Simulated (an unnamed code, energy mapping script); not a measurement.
**MnSb in the zinc-blende structure: exchange couplings worked by hand**

A handful of total energies of MnSb in the zinc-blende structure fix a spin model. One order is withheld as a test.

Main program and level: unnamed code; PBE with U = 6 eV on Mn d, ortho-atomic projectors; plane waves, U on orthogonalised atomic orbitals unless named otherwise, collinear spin, no spin–orbit coupling.

## Step 1: The starting structure

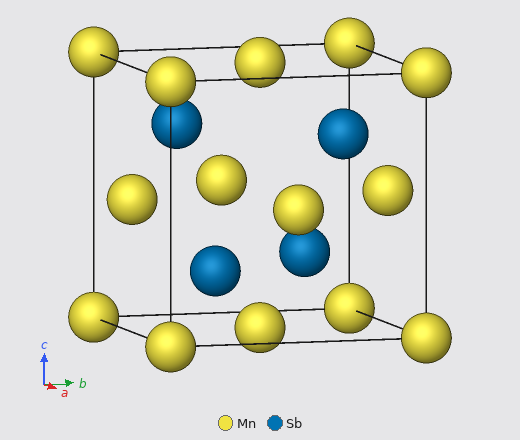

The starting structure, seen slightly off an axis (manganese yellow, antimony blue). This picture shows the conventional cell, with its axes. Some periodic images of atoms are drawn too.

This cell was built for the study (zincblende prototype, lattice guessed from radii), not taken from an experiment; the compound need not form in this structure.

The cell was relaxed beforehand in the unnamed code under PBEsol with U = 4 eV on Mn d, ortho-atomic projectors, from parallel moments.

## Step 2: Two of the runs

The parallel order and one order with opposed moments, in one cell and on one mesh:

The input, input.yaml:

```yaml
crystal:
  lattice:
    - [0.0, -3.139640117, -3.139640117]
    - [-3.139640117, 0.0, -3.139640117]
    - [3.139640117, 3.139640117, -6.279280234]
  atoms:
    - { symbol: Mn, position: [0.5, 0.5, 0.5], spin: 3.5 }
    - { symbol: Mn, position: [0.0, 0.0, 0.0], spin: 3.5 }
    - { symbol: Sb, position: [0.125, 0.125, 0.625] }
    - { symbol: Sb, position: [0.625, 0.625, 0.125] }
magnetization:
  spin_polarized: true
kpoints:
  mp_grid: { grid: [11, 11, 11] }
hamiltonian:
  xc: pbe
  hubbard:
    sites:
      - { species: Mn, l: d, u_eff: 6.0 }
      - { site: 0, l: d, u_eff: 6.0, starting_ns: [{ spin: up, occupation_matrix: mn1_major }, { spin: down, occupation_matrix: mn1_minor }] }
      - { site: 1, l: d, u_eff: 6.0, starting_ns: [{ spin: up, occupation_matrix: mn1_major }, { spin: down, occupation_matrix: mn1_minor }] }
    projectors: ortho-atomic
    occupation_matrices:
      mn1_major:
        matrix:
          - [0.996, 0.0, 0.0, 0.0, 0.0]
          - [0.0, 0.987, 0.0, 0.0, 0.0]
          - [0.0, 0.0, 0.987, 0.0, 0.0]
          - [0.0, 0.0, 0.0, 0.996, 0.0]
          - [0.0, 0.0, 0.0, 0.0, 0.987]
      mn1_minor:
        matrix:
          - [0.023, 0.0, 0.0, 0.0, 0.0]
          - [0.0, 0.078, 0.0, 0.0, 0.0]
          - [0.0, 0.0, 0.078, 0.0, 0.0]
          - [0.0, 0.0, 0.0, 0.023, 0.0]
          - [0.0, 0.0, 0.0, 0.0, 0.078]
scf:
  occupations: { method: fermi_dirac, width: 0.1 }
output:
  eigenvalues: true
```

Launch:

```console
dft run input.yaml --threads 4 --pin off --max-ram 8192MiB --backend cpu --events-out ev --progress --plain --runs-dir out
```

Numbers of over 12 decimals in the logs are rounded to 6 here.

Output:

```text
Engine: dft, aarch64-unknown-linux-gnu
Pseudopotentials: kind: paw
Pseudopotential: Mn, paw, valence charge 15, recommended cutoff 420 eV (normal), Mn.paw
Pseudopotential: Sb, paw, valence charge 15, recommended cutoff 420 eV (normal), Sb.paw
Functional definition: PBE
  parameter kappa = 0.804
  parameter beta = 0.066725
  exchange = pbe_x(kappa = kappa, mu = beta*pi^2/3)
[...]
k-point 0 ↑: bands = [... 26 lower, 0.3999, 0.4567, 0.4567, 1.0935, 3.1443, 7.6956, 7.6956, 8.8991, ... 7 higher]
  k-point 1 ↑: bands = [... 26 lower, 0.3994, 0.4538, 0.4538, 1.0303, 3.2653, 7.7136, 7.7136, 8.5581, ... 7 higher]
  k-point 2 ↑: bands = [... 26 lower, 0.3982, 0.4457, 0.4457, 0.8794, 3.5886, 7.7670, 7.7670, 7.9312, ... 7 higher]
  k-point 145 ↓: bands = [... 26 lower, 9.1855, 9.4432, 9.8778, 9.9477, 10.0808, 10.1626, 10.4620, 10.5243, ... 7 higher]
Occupation matrices written to <dir>
[key lines of the parts left out:]
SCF converged after 14 iterations
Magnetization: 8.0595 μB (34.0297 up, 25.9703 down)
Free energy (F): -20761.926245 eV
Fermi energy:    6.754106 eV
```

Elapsed: 61 s, on 4 threads of Arm Neoverse V1, shared host; peak memory 1.3 GiB.

Changes to input.yaml since step 2:

```diff
@@ -7,3 +7,3 @@
     - { symbol: Mn, position: [0.5, 0.5, 0.5], spin: 3.5 }
-    - { symbol: Mn, position: [0.0, 0.0, 0.0], spin: 3.5 }
+    - { symbol: Mn, position: [0.0, 0.0, 0.0], spin: -3.5 }
     - { symbol: Sb, position: [0.125, 0.125, 0.625] }
@@ -20,3 +20,3 @@
       - { site: 0, l: d, u_eff: 6.0, starting_ns: [{ spin: up, occupation_matrix: mn1_major }, { spin: down, occupation_matrix: mn1_minor }] }
-      - { site: 1, l: d, u_eff: 6.0, starting_ns: [{ spin: up, occupation_matrix: mn1_major }, { spin: down, occupation_matrix: mn1_minor }] }
+      - { site: 1, l: d, u_eff: 6.0, starting_ns: [{ spin: up, occupation_matrix: mn1_minor }, { spin: down, occupation_matrix: mn1_major }] }
     projectors: ortho-atomic
```

Output:

```text
[...]
Crystal: 4 atoms, lattice volume = 123.794 Å³
Basis set: ecut = 420 eV, 2437 PW (Γ)
Bands: 41, of which v1, the nominal top of the filled ones, is band 30 counted from 1 (29 counted from 0)
Symmetry: 6 space group operations
[...]
k-points: 146 of 1331 (time reversal used)
[...]
Starting moments: Σ|m| = 7 μB on 2 of 4 sites
[...]
k-point 0 ↑: bands = [... 26 lower, 6.5397, 6.5397, 7.4683, 8.0561, 8.0561, 9.8929, 10.2957, 10.2957, ... 7 higher]
  k-point 1 ↑: bands = [... 26 lower, 6.5400, 6.5400, 7.3477, 8.0540, 8.0540, 9.9104, 10.2982, 10.2982, ... 7 higher]
  k-point 2 ↑: bands = [... 26 lower, 6.5408, 6.5408, 7.0285, 8.0483, 8.0483, 9.9570, 10.3048, 10.3048, ... 7 higher]
  k-point 145 ↓: bands = [... 26 lower, 3.9433, 4.7933, 5.4886, 6.2585, 6.3731, 9.4211, 9.8326, 10.1481, ... 7 higher]
Occupation matrices written to <dir>
[key lines of the parts left out:]
SCF converged after 14 iterations
Magnetization: 0.0000 μB (30.0000 up, 30.0000 down)
Free energy (F): -20761.679037 eV
Fermi energy:    6.787056 eV
```

It took 31 s on 4 threads; peak memory 1.2 GiB; 2 min of CPU time.

At zero occupation width the energies are -20761.89390 and -20761.62651 eV for 2 Mn atoms, so ΔE = 1000 × (-20761.62651 − (-20761.89390)) / 2 = 133.70 meV a magnetic atom.

## Step 3: The orders used, and who is opposed

Each order is measured in this way from the parallel run of its own cell. n counts, for a mean magnetic atom, the neighbours of each shell whose moment is opposed.

| order | ΔE (meV) | n at 4.44 Å (of 12) | n at 6.28 Å (of 6) |
| --- | --- | --- | --- |
| compensated +− in cell A | 133.70 | 6 | 6 |
| compensated +− in cell B | 175.80 | 8 | 0 |
| uncompensated ++− in cell C | ? | 6.67 | 2.67 |

Wanted: the couplings, and ΔE of the order “uncompensated ++− in cell C”.

## Step 4: The equations

With E = −Σ J e·e over ordered pairs of unit vectors, an atom's energy is −Σ J (z − 2n), since each opposed neighbour turns +1 into −1. Against the parallel order, ΔE = 2 Σ n J:

- 12 J₁ + 12 J₂ = 133.70
- 16 J₁ = 175.80

Cramer's rule: the determinant of the left side is D = -192; with the column of each J replaced by the energies it is D₁ = -2110 and D₂ = -29.60. So J₁ = 11.0 meV and J₂ = 0.154 meV.

## Step 5: The order left out

ΔE = 13.34 × (11.0) + 5.34 × (0.154) = 147.40 meV.

## Step 6: Mean-field temperature

In the lowest order (parallel) a spin feels the field h = 2 J₀ m with J₀ = Σ J (z − 2n) = (11.0) × (12) + (0.154) × (6) = 132.8 meV. For classical unit spins m ≈ h/3k_BT near the transition, so k_BT = 2 J₀/3 and T = 2 × 132.8 / (3 × 0.08617) = 1027 K.

## Step 7: Results

| Property | Result |
| --- | --- |
| J₁, Mn–Mn at 4.44 Å | 11.0 meV |
| J₂, Mn–Mn at 6.28 Å | 0.154 meV |
| ΔE predicted for the withheld order | 147 meV |
| ΔE of the withheld run | 157 meV |
| mean-field temperature by hand | 1027 K |

The hand solution predicts 147.40 meV and the withheld run gave 156.75 meV, a miss of 9.36 meV on a scale of 176 meV. Farther shells, terms beyond the Heisenberg form or the mesh can cause that. A least-squares fit to all 4 orders gives 11.2 and 0.158 meV. The least-squares couplings give 1052 K in mean field and 794 K by Monte Carlo, which keeps the fluctuations. Every order is gapless on its mesh at this level, so a short model of fixed moments is a rougher picture than for an insulator. This set was picked because its moments stay put and its equations are well conditioned; many sets are less well behaved. Shells left out of the hand model add to these values wherever the orders used reverse them, so each J is partly a sum. A fit with one more shell, at 7.69 Å, gives 12, 0.12 and -0.17 meV and 1050 K in mean field. The cell was built from a prototype and relaxed; a distortion that needs a larger cell, or another structure that the compound may prefer, is not captured.

1 further run of the session is left out of this account and of its counts and ranges: runs hit by known faults of a program or its files, repeats, responses too ill-conditioned to give a U, cells squeezed past sense, harmless faults, or fits whose shells could not be counted again from the structure.

[Logs and program files are shortened in this print: banners, set-up blocks, solver, clock and traceback lines can be left out without a mark of their own.]

[Logs are printed without paths, hosts, clocks, repeated set-up lines and the standing remarks that a program may print on its own settings, such as how far it seeks lower states.]

[Hosts, paths, dates, database ids (printed as entryN), source tags and the programs' standing remarks are cut or masked in the printed files.]

[Where a cell is said to come from a database of computed structures, the database is the Materials Project.]
